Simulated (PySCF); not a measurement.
C2H7AlO, SMILES `C[Al](C)O`.

Computed with PySCF, PBE0/def2-SVP, geometry: GFN2-xTB. No frequency check shows the geometry to be a minimum. Without diffuse functions Rydberg states are missing, so the states' numbers hold for this basis only.

Input script:

```python
import numpy as np
from pyscf import gto, scf, dft, tdscf
from pyscf.scf import atom_ks, atom_hf
from scipy.linalg import block_diag

def solve(mol, dm0=None, hcore=None):
    mf = (dft.UKS if mol.spin else dft.RKS)(mol, xc='pbe0')
    mf.grids.level = 3
    mf = mf.density_fit(auxbasis='def2-universal-jkfit')
    mf.conv_tol, mf.max_cycle = 1e-8, 80
    if hcore is not None:
        mf.get_hcore = lambda *args: hcore
    mf.kernel(dm0)
    if not mf.converged:
        mf = mf.newton().run(mf.mo_coeff, mf.mo_occ, max_cycle=30)
    assert mf.converged, 'SCF not converged'
    return mf

mol = gto.M(atom='''
C      1.76851    -0.87979    -0.00093
Al     0.00023     0.05245     0.00480
C     -1.76720    -0.88202    -0.00093
O     -0.00167     1.69989    -0.00157
H      2.41658    -0.50776     0.79729
H      2.30715    -0.70584    -0.93637
H      1.68437    -1.96026     0.12351
H     -1.68169    -1.96239     0.12351
H     -2.41574    -0.51082     0.79729
H     -2.30606    -0.70876    -0.93637
H     -0.00208     2.64584    -0.00746
''', basis='def2-svp', charge=0, spin=0, verbose=4)
mf = solve(mol)
td = mf.TDA()
td.nstates, td.singlet, td.conv_tol = 5, True, 1e-5
td.kernel()
td.analyze()
x, y = np.array([p[0] for p in td.xy]), np.array([p[1] + 0 * p[0] for p in td.xy])
f, mu = td.oscillator_strength(), td.transition_dipole()
nto = [td.get_nto(state=i + 1, verbose=4) for i in range(len(td.e))]
# spherically averaged free atoms, for the promolecule
atm = atom_ks.get_atm_nrks(mol, xc='pbe0')
pro = block_diag(*[(atm[a[0]][2] * atm[a[0]][3]) @ atm[a[0]][2].T for a in mol._atom])
np.savez('result.npz', e=td.e, f=f, ok=td.converged, w=[n[0] for n in nto], nto=[n[1] for n in nto], x=x, y=y, c=mf.mo_coeff, occ=mf.mo_occ, eps=mf.mo_energy, pro=pro, mu=mu)
```

Launched as:

```sh
OMP_NUM_THREADS=1 python input.py
```

The run took 98 s on 1 thread of AMD EPYC 7R43 64-Core Processor (Zen 3) (shared host), peak memory 0.54 GiB.

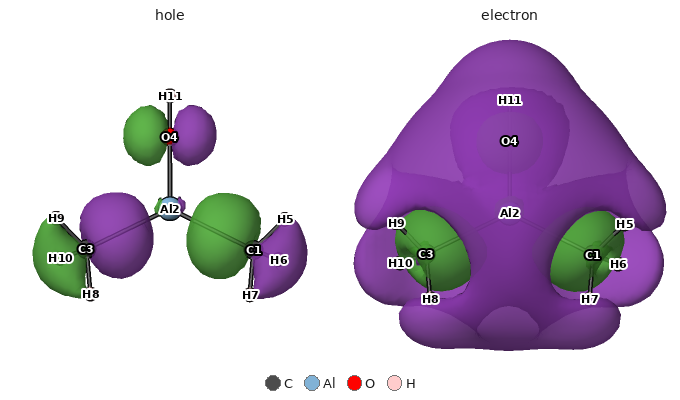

Leading natural transition orbital pair of S₂ (TDA singlet states); the surfaces enclose about 70 % of each orbital's density.

Where does the state lie, and where do hole and electron sit?

6.87 eV (180 nm), f = 0.239 (bright), partly diffuse acceptor orbital, which a basis without diffuse functions describes poorly; the leading pair carries 98 %; hole on C1 and C3 (26 % each), O4 (16 %) and Al2 (16 %), electron on Al2 (42 %), C1 and C3 (9 % each) and O4 (8 %) (atom shares of so diffuse an orbital are rough); their centroids lie 0.5 Å apart. In canonical orbitals it is mainly HOMO → LUMO+1 (96 %). The HOMO–LUMO gap is 7.47 eV.
